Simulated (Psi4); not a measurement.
**Run report: BNH$_{6}$, property calculation**

- system: BNH$_{6}$, SMILES [BH3-][NH3+]
- method: CASSCF/cc-pVDZ, RHF (Psi4 1.11)

The geometry comes from this level: PBE0-D4/def2-TZVP.

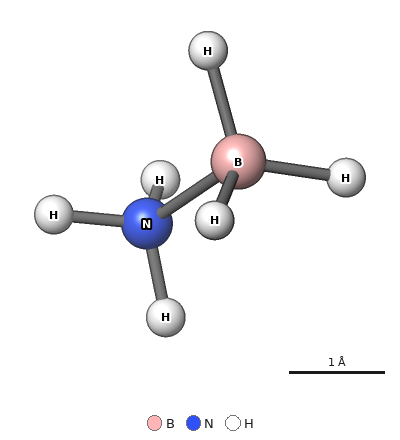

The input geometry (ball-and-stick view, seen at a tilt). Bond lengths as drawn: B–H 1.21 Å, B–N 1.64 Å and H–N 1.01 Å.

**The input (bh6n.dat)**
```
memory 1600 MB

molecule molecule1 {
  0 1
  B     -0.191300     0.250800    -0.775400
  N      0.206500    -0.255100     0.731700
  H     -0.078200    -0.728400    -1.481000
  H     -1.332600     0.649700    -0.687200
  H      0.604400     1.126600    -1.038400
  H      0.140800     0.507000     1.398700
  H      1.156600    -0.611300     0.755300
  H     -0.414000    -0.996500     1.040500
  symmetry c1
}

set {
  basis               cc-pVDZ
  puream              true
  scf_type            df
  restricted_docc     [6]
  active              [6]
  mcscf_type          df
  mcscf_maxiter       80
  mcscf_r_convergence 0.0001
  mcscf_e_convergence 1e-06
  nat_orbs            true
}

e, wfn = energy('casscf', return_wfn=True)
oeprop(wfn, 'DIPOLE', 'QUADRUPOLE', 'MULLIKEN_CHARGES', 'LOWDIN_CHARGES', title='CASSCF')
print_variables()
```

Hardware: 1 thread of Intel Xeon (Granite Rapids), 64 GiB of memory available, shared host.

Command:
```bash
psi4 -n 1 bh6n.dat bh6n.out
```

**The program's output**
```
Psi4 1.11 release

   => Loading Basis Set <=

    Name: CC-PVDZ
    Role: ORBITAL
    Keyword: BASIS

         ---------------------------------------------------------
                                   SCF
                              RHF Reference
                        1 Threads,   1525 MiB Core
         ---------------------------------------------------------

  ==> Geometry <==

    Molecular point group: c1
    Full point group: C1

    Geometry (in Angstrom), charge = 0, multiplicity = 1:

       Center              X                  Y                   Z               Mass
    ------------   -----------------  -----------------  -----------------  -----------------
         B           -0.219090593239     0.278629458998    -0.830045068460    11.009305360000
         N            0.178709406761    -0.227270541002     0.677054931540    14.003074004430
         H           -0.105990593239    -0.700570541002    -1.535645068460     1.007825032230
         H           -1.360390593239     0.677529458998    -0.741845068460     1.007825032230
         H            0.576609406761     1.154429458998    -1.093045068460     1.007825032230
         H            0.113009406761     0.534829458998     1.344054931540     1.007825032230
         H            1.128809406761    -0.583470541002     0.700654931540     1.007825032230
         H           -0.441790593239    -0.968670541002     0.985854931540     1.007825032230

  Running in c1 symmetry.

  Rotational constants: A =      2.46006  B =      0.59897  C =      0.59896 [cm^-1]
  Rotational constants: A =  73750.85617  B =  17956.54550  C =  17956.43346 [MHz]
  Nuclear repulsion =   40.754562783001887

  Charge       = 0
  Multiplicity = 1
  Electrons    = 18
  Nalpha       = 9
  Nbeta        = 9

  ==> Algorithm <==

  SCF Algorithm Type is DF.
  DIIS enabled.
  MOM disabled.
  Fractional occupation disabled.
  Guess Type is SAD.
  Energy threshold   = 1.00e-08
  Density threshold  = 1.00e-08
  Integral threshold = 1.00e-12

  ==> Primary Basis <==

  Basis Set: CC-PVDZ
    Blend: CC-PVDZ
    Number of shells: 30
    Number of basis functions: 58
    Number of Cartesian functions: 60
    Spherical Harmonics?: true
    Max angular momentum: 2

   => Loading Basis Set <=

    Name: (CC-PVDZ AUX)
    Role: JKFIT
    Keyword: DF_BASIS_SCF

  ==> Integral Setup <==

  DFHelper Memory: AOs need 0.008 GiB; user supplied 1.118 GiB.
  SCF_SUBTYPE=INCORE selected. In-core MEM_DF algorithm will be used.
  Using in-core AOs.

  ==> MemDFJK: Density-Fitted J/K Matrices <==

    J tasked:                   Yes
    K tasked:                   Yes
    wK tasked:                   No
    Memory [MiB]:              1144
    Algorithm:                 Core
    Schwarz Cutoff:           1E-12
    Mask sparsity (%):       0.0000
    Fitting Condition:        1E-10

   => Auxiliary Basis Set <=

  Basis Set: (CC-PVDZ AUX)
    Blend: CC-PVDZ-JKFIT
    Number of shells: 102
    Number of basis functions: 278
    Number of Cartesian functions: 312
    Spherical Harmonics?: true
    Max angular momentum: 3

  Minimum eigenvalue in the overlap matrix is 8.1882786080E-03.
  Reciprocal condition number of the overlap matrix is 1.4840977476E-03.
    Using symmetric orthogonalization.

  ==> Pre-Iterations <==

  SCF Guess: Superposition of Atomic Densities via on-the-fly atomic UHF (no occupation information).

   -------------------------
    Irrep   Nso     Nmo
   -------------------------
     A         58      58
   -------------------------
    Total      58      58
   -------------------------

  ==> Iterations <==

                           Total Energy        Delta E     RMS |[F,P]|

   @DF-RHF iter SAD:   -82.00790051925109   -8.20079e+01   0.00000e+00
   @DF-RHF iter   1:   -82.54122303761886   -5.33323e-01   5.96538e-03 ADIIS/DIIS
   @DF-RHF iter   2:   -82.61461398256085   -7.33909e-02   2.15348e-03 ADIIS/DIIS
   @DF-RHF iter   3:   -82.62276583853142   -8.15186e-03   5.78652e-04 ADIIS/DIIS
   @DF-RHF iter   4:   -82.62370449572903   -9.38657e-04   1.79002e-04 ADIIS/DIIS
   @DF-RHF iter   5:   -82.62377251408529   -6.80184e-05   3.06513e-05 DIIS
   @DF-RHF iter   6:   -82.62377658900982   -4.07492e-06   5.54952e-06 DIIS
   @DF-RHF iter   7:   -82.62377671973698   -1.30727e-07   1.04918e-06 DIIS
   @DF-RHF iter   8:   -82.62377672395922   -4.22224e-09   1.66347e-07 DIIS
   @DF-RHF iter   9:   -82.62377672407769   -1.18462e-10   2.25090e-08 DIIS
   @DF-RHF iter  10:   -82.62377672407966   -1.97531e-12   4.03022e-09 DIIS
  Energy and wave function converged.

  ==> Post-Iterations <==

    Orbital Energies [Eh]
    ---------------------

    Doubly Occupied:

       1A    -15.650114     2A     -7.530357     3A     -1.250586
       4A     -0.726430     5A     -0.726392     6A     -0.711127
       7A     -0.509058     8A     -0.408645     9A     -0.408626

    Virtual:

      10A      0.136603    11A      0.215111    12A      0.215118
      13A      0.287324    14A      0.309316    15A      0.309326
      16A      0.315296    17A      0.472477    18A      0.472488
      19A      0.578647    20A      0.660564    21A      0.660603
      22A      0.753803    23A      0.841328    24A      0.841357
      25A      0.847405    26A      0.950079    27A      0.950081
      28A      0.958112    29A      1.015439    30A      1.015457
      31A      1.055137    32A      1.408936    33A      1.408954
      34A      1.513730    35A      1.550568    36A      1.550582
      37A      1.654467    38A      1.674809    39A      1.774742
      40A      1.954520    41A      1.954559    42A      1.979161
      43A      2.064770    44A      2.064774    45A      2.180530
      46A      2.180613    47A      2.195566    48A      2.430417
      49A      2.430450    50A      2.513567    51A      2.586510
      52A      2.586580    53A      2.637541    54A      2.769763
      55A      2.769784    56A      2.933704    57A      3.263609
      58A      3.263629

    Final Occupation by Irrep:
              A
    DOCC [     9 ]
    NA   [     9 ]
    NB   [     9 ]

  @DF-RHF Final Energy:   -82.62377672407966

   => Energetics <=

    Nuclear Repulsion Energy =             40.7545627830018873
    One-Electron Energy =                -190.9140069256736183
    Two-Electron Energy =                  67.5356674185920696
    Total Energy =                        -82.6237767240796614

Computation Completed

Properties will be evaluated at   0.000000,   0.000000,   0.000000 [a0]

Properties computed using the SCF density matrix

 Multipole Moments:

 ------------------------------------------------------------------------------------
     Multipole            Electronic (a.u.)      Nuclear  (a.u.)        Total (a.u.)
 ------------------------------------------------------------------------------------

 L = 1.  Multiply by 2.5417464519 to convert [e a0] to [Debye]
 Dipole X            :          0.4159718            0.1242860            0.5402578
 Dipole Y            :         -0.5288105           -0.1581129           -0.6869234
 Dipole Z            :          1.5755424            0.4708985            2.0464409
 Magnitude           :                                                    2.2252331

 ------------------------------------------------------------------------------------

	total time  =          1 seconds =       0.02 minutes
  Constructing Basis Sets for MCSCF...

   => Loading Basis Set <=

    Name: (CC-PVDZ AUX)
    Role: JKFIT
    Keyword: DF_BASIS_SCF

         ---------------------------------------------------------
                Multi-Configurational Self-Consistent Field
                            (a 'D E T C I' module)

         ---------------------------------------------------------

   ==> Parameters <==

    EX LEVEL       =        6      H0 BLOCKSIZE  =     1000
    VAL EX LEVEL   =        0      H0 GUESS SIZE =     1000
    H0COUPLINGSIZE =        0      H0 COUPLING   =       NO
    MAXITER        =       12      NUM PRINT     =       20
    NUM ROOTS      =        1      ICORE         =        1
    PRINT LVL      =        1      FCI           =      YES
    R CONV         = 1.00e-07      MIXED         =      YES
    E CONV         = 1.00e-06      MIXED4        =      YES
    R4S            =       NO      REPL OTF      =       NO
    DIAG METHOD    =      SEM      FOLLOW ROOT   =        0
    PRECONDITIONER = DAVIDSON      UPDATE        = DAVIDSON
    S              =   0.0000      Ms0           =      YES
    GUESS VECTOR   =  H0BLOCK      OPENTYPE      =     NONE
    COLLAPSE SIZE  =        1      HD AVG        = EVANGELISTI
    MAX NUM VECS   =       13      REF SYM       =     AUTO
    IOPEN        =       NO

    EX ALLOW       =  1  1  1  1  1  1
    STATE AVERAGE  =  0(1.00)

   ==> CI Orbital and Space information <==

   ------------------------------------
               Space    Total     A
   ------------------------------------
                 Nso       58    58
                 Nmo       58    58
               Ndocc        9     9
               Nsocc        0     0
   ------------------------------------
               MCSCF Spaces
   ------------------------------------
         Frozen DOCC        0     0
     Restricted DOCC        6     6
              Active        6     6
     Restricted UOCC       46    46
         Frozen UOCC        0     0
   ------------------------------------

   ==> Setting up CI strings <==

    There are 20 alpha and 20 beta strings
    The CI space requires 400 (4.00E+02) determinants and 1 blocks

   ==> Setting up DF-MCSCF integrals <==

  DFHelper Memory: AOs need 0.008 GiB; user supplied 1.192 GiB.
  SCF_SUBTYPE=INCORE selected. In-core MEM_DF algorithm will be used.
  Using in-core AOs.

  ==> MemDFJK: Density-Fitted J/K Matrices <==

    J tasked:                   Yes
    K tasked:                   Yes
    wK tasked:                   No
    Memory [MiB]:              1220
    Algorithm:                 Core
    Schwarz Cutoff:           1E-12
    Mask sparsity (%):       0.0000
    Fitting Condition:        1E-10

   => Auxiliary Basis Set <=

  Basis Set: (CC-PVDZ AUX)
    Blend: CC-PVDZ-JKFIT
    Number of shells: 102
    Number of basis functions: 278
    Number of Cartesian functions: 312
    Spherical Harmonics?: true
    Max angular momentum: 3

  DFHelper Memory: AOs need 0.008 GiB; user supplied 1.192 GiB.
  SCF_SUBTYPE=INCORE selected. In-core MEM_DF algorithm will be used.
  Using in-core AOs.

   ==> Starting DF-MCSCF iterations <==

           Iter         Total Energy       Delta E   Orb RMS    CI RMS  NCI NORB
   @DF-MCSCF  1:    -82.623927429372   -1.5071e-04  4.33e-05  1.48e-12    1    1  Initial CI
      Warning! Maxstep = 1.64, scaling to 0.50
   @DF-MCSCF  2:    -82.627477628806   -3.5502e-03  7.16e-04  1.91e-08    7    1  TS
      Warning! Maxstep = 0.79, scaling to 0.50
   @DF-MCSCF  3:    -82.651138213137   -2.3661e-02  2.75e-03  1.61e-07    8    1  TS
      Warning! Maxstep = 0.52, scaling to 0.50
   @DF-MCSCF  4:    -82.684240024638   -3.3102e-02  2.81e-03  1.13e-06    7    1  TS, DIIS
   @DF-MCSCF  5:    -82.689957485803   -5.7175e-03  1.18e-03  1.28e-06    6    1  TS, DIIS
   @DF-MCSCF  6:    -82.691805020331   -1.8475e-03  6.77e-04  6.21e-07    6    1  TS, DIIS
   @DF-MCSCF  7:    -82.692794957260   -9.8994e-04  5.27e-04  6.68e-07    6    1  TS, DIIS
   @DF-MCSCF  8:    -82.693953128255   -1.1582e-03  3.98e-04  7.38e-08    7    1  TS, DIIS
   @DF-MCSCF  9:    -82.694594744568   -6.4162e-04  2.82e-04  5.59e-08    7    1  TS, DIIS
   @DF-MCSCF 10:    -82.695035597898   -4.4085e-04  1.31e-04  8.86e-08    7    1  TS, DIIS
   @DF-MCSCF 11:    -82.695065701585   -3.0104e-05  8.29e-05  9.76e-08    6    1  TS, DIIS
   @DF-MCSCF 12:    -82.695082876125   -1.7175e-05  4.96e-05  1.25e-08    7    1  TS, DIIS
   @DF-MCSCF 13:    -82.695083432140   -5.5601e-07  2.55e-05  9.19e-09    7    1  TS, DIIS

          @DF-MCSCF has converged!

   @DF-MCSCF Final Energy:  -82.695083432139540

   Computing CI Natural Orbitals

   ==> Starting CI iterations <==

    H0 Block Eigenvalue = -82.69508343

    Simultaneous Expansion Method (Block Davidson Method)
    Using 1 initial trial vectors

     Iter   Root       Total Energy       Delta E      C RMS

   @CI  0:     0    -82.695083432139   -1.2937E+01   1.4811E-13
    Warning: Norm of correction (root 0) is < 1.0E-13
   @CI  1:     0    -82.695083432139   0.0000E+00   3.0725E-13 c

   ==> Energetics <==

    SCF energy =          -82.623776724079661
    Total MCSCF energy =  -82.695083432139540

   ==> MCSCF root 0 information <==

    MCSCF Root 0 energy =   -82.695083432139441

   Active Space Natural occupation numbers:

         A   1.981658         A   1.978889         A   1.978886
         A   0.020278         A   0.020146         A   0.020143

   The 20 most important determinants:

    *   1    0.984955  (    0,    0)  7AX 8AX 9AX
    *   2   -0.065780  (   11,   11)  7AX 9AX 12AX
    *   3   -0.065599  (    4,    4)  7AX 8AX 11AX
    *   4   -0.055858  (    3,    3)  8AX 9AX 10AX
    *   5    0.041385  (    3,    4)  7AB 8AX 9AA 10AA 11AB
    *   6    0.041385  (    4,    3)  7AA 8AX 9AB 10AB 11AA
    *   7    0.041278  (    3,   11)  7AB 8AA 9AX 10AA 12AB
    *   8    0.041278  (   11,    3)  7AA 8AB 9AX 10AB 12AA
    *   9   -0.037445  (    4,   11)  7AX 8AA 9AB 11AA 12AB
    *  10   -0.037445  (   11,    4)  7AX 8AB 9AA 11AB 12AA
    *  11    0.023858  (    1,    6)  7AA 8AX 9AB 10AA 11AB
    *  12    0.023858  (    6,    1)  7AB 8AX 9AA 10AB 11AA
    *  13    0.023752  (    2,   12)  7AA 8AB 9AX 10AA 12AB
    *  14    0.023752  (   12,    2)  7AB 8AA 9AX 10AB 12AA
    *  15   -0.023540  (    1,    1)  7AX 8AX 10AX
    *  16   -0.023151  (    2,    2)  7AX 9AX 10AX
    *  17   -0.020429  (    0,   16)  7AX 8AA 9AA 11AB 12AB
    *  18   -0.020429  (   16,    0)  7AX 8AB 9AB 11AA 12AA
    *  19   -0.017527  (    0,    8)  7AA 8AX 9AA 10AB 11AB
    *  20   -0.017527  (    8,    0)  7AB 8AX 9AB 10AA 11AA

Properties will be evaluated at   0.000000,   0.000000,   0.000000 [a0]

Properties computed using the CASSCF density matrix

 Multipole Moments:

 ------------------------------------------------------------------------------------
     Multipole            Electronic (a.u.)      Nuclear  (a.u.)        Total (a.u.)
 ------------------------------------------------------------------------------------

 L = 1.  Multiply by 2.5417464519 to convert [e a0] to [Debye]
 Dipole X            :          0.4063460            0.1242860            0.5306320
 Dipole Y            :         -0.5165735           -0.1581129           -0.6746864
 Dipole Z            :          1.5390889            0.4708985            2.0099874
 Magnitude           :                                                    2.1855941

 ------------------------------------------------------------------------------------

Properties will be evaluated at   0.000000,   0.000000,   0.000000 [a0]

Properties computed using the CASSCF density matrix

 Multipole Moments:

 ------------------------------------------------------------------------------------
     Multipole            Electronic (a.u.)      Nuclear  (a.u.)        Total (a.u.)
 ------------------------------------------------------------------------------------

 L = 1.  Multiply by 2.5417464519 to convert [e a0] to [Debye]
 Dipole X            :          0.4063460            0.1242860            0.5306320
 Dipole Y            :         -0.5165735           -0.1581129           -0.6746864
 Dipole Z            :          1.5390889            0.4708985            2.0099874
 Magnitude           :                                                    2.1855941

 L = 2.  Multiply by 1.3450342976 to convert [e a0^2] to [Debye ang]
 Quadrupole XX       :        -26.8379184           14.7845602          -12.0533582
 Quadrupole XY       :          3.3777272           -3.3623926            0.0153346
 Quadrupole XZ       :        -10.0628148           10.0175730           -0.0452419
 Quadrupole YY       :        -28.4770418           16.4165094          -12.0605324
 Quadrupole YZ       :         12.7957597          -12.7382565            0.0575032
 Quadrupole ZZ       :        -62.3020363           50.0888126          -12.2132237
 Traceless XX        :         12.3677471          -12.3120672            0.0556799
 Traceless YY        :         10.7286237          -10.6801180            0.0485057
 Traceless ZZ        :        -23.0963708           22.9921852           -0.1041856

 ------------------------------------------------------------------------------------
  Mulliken Charges: (a.u.)
   Center  Symbol    Alpha    Beta     Spin     Total
       1     B     2.50043  2.50043  0.00000 -0.00087
       2     N     3.48367  3.48367  0.00000  0.03267
       3     H     0.57027  0.57027  0.00000 -0.14054
       4     H     0.57027  0.57027  0.00000 -0.14055
       5     H     0.57027  0.57027  0.00000 -0.14054
       6     H     0.43503  0.43503  0.00000  0.12994
       7     H     0.43503  0.43503  0.00000  0.12995
       8     H     0.43503  0.43503  0.00000  0.12994

   Total alpha =  9.00000, Total beta =  9.00000, Total charge = -0.00000

  Lowdin Charges: (a.u.)
   Center  Symbol    Alpha    Beta     Spin     Total
       1     B     2.70038  2.70038  0.00000 -0.40076
       2     N     3.34240  3.34240  0.00000  0.31520
       3     H     0.53160  0.53160  0.00000 -0.06319
       4     H     0.53160  0.53160  0.00000 -0.06320
       5     H     0.53160  0.53160  0.00000 -0.06320
       6     H     0.45415  0.45415  0.00000  0.09170
       7     H     0.45414  0.45414  0.00000  0.09173
       8     H     0.45414  0.45414  0.00000  0.09171

  Total alpha =  9.00000, Total beta =  9.00000, Total charge = -0.00000

  Variable Map:
  ----------------------------------------------------------------------------
  "CI CORRELATION ENERGY"        =>      -0.071306708060
  "CI ROOT 0 CORRELATION ENERGY" =>      -0.071306708060
  "CI ROOT 0 TOTAL ENERGY"       =>     -82.695083432139
  "CI TOTAL ENERGY"              =>     -82.695083432139
  "CURRENT CORRELATION ENERGY"   =>      -0.071306708060
  "CURRENT ENERGY"               =>     -82.695083432139
  "CURRENT REFERENCE ENERGY"     =>     -82.623776724080
  "DD SOLVATION ENERGY"          =>       0.000000000000
  "DETCI AVG DVEC NORM"          =>       0.000000000000
  "FCI CORRELATION ENERGY"       =>      -0.071306708060
  "FCI TOTAL ENERGY"             =>     -82.695083432139
  "HF KINETIC ENERGY"            =>      82.499280910948
  "HF POTENTIAL ENERGY"          =>    -165.123057635028
  "HF TOTAL ENERGY"              =>     -82.623776724080
  "HF VIRIAL RATIO"              =>       2.001509053312
  "MCSCF TOTAL ENERGY"           =>     -82.695083432139
  "NUCLEAR REPULSION ENERGY"     =>      40.754562783002
  "ONE-ELECTRON ENERGY"          =>    -190.914006925674
  "PCM POLARIZATION ENERGY"      =>       0.000000000000
  "PE ENERGY"                    =>       0.000000000000
  "SCF ITERATION ENERGY"         =>     -82.623776724080
  "SCF ITERATIONS"               =>      10.000000000000
  "SCF TOTAL ENERGY"             =>     -82.623776724080
  "TWO-ELECTRON ENERGY"          =>      67.535667418592

  Array Variable Map:
  ----------------------------------------------------------------------------
  "CASSCF DIPOLE"                =>       0.530631986861 ... 2.009987416725 1 by 3
  "CASSCF QUADRUPOLE"            =>     -12.053358244772 ... -12.213223687985 1 by 6
  "CURRENT DIPOLE"               =>       0.540257818792 ... 2.046440892678 1 by 3
  "SCF DIPOLE"                   =>       0.540257818792 ... 2.046440892678 1 by 3
  "SCF TOTAL ENERGIES"           =>     -82.007900519251 ... -82.623776724080 1 by 11

    Psi4 run time: 0:00:02.25
```

**Summary**

```json
{"quantity": "outcome", "value": "converged"}
{"quantity": "total energy", "value": "−82.695083 hartree"}
{"quantity": "SCF energy", "value": "−82.623777 hartree"}
{"quantity": "CASSCF energy", "value": "−82.695083 hartree"}
{"quantity": "correlation energy", "value": "−0.071307 hartree"}
{"quantity": "basis functions", "value": "58"}
{"quantity": "wall time", "value": "3.6 s"}
{"quantity": "peak memory", "value": "0.23 GiB"}
```

The record of the run, not the program, notes: active space taken by orbital order; may be a local solution.
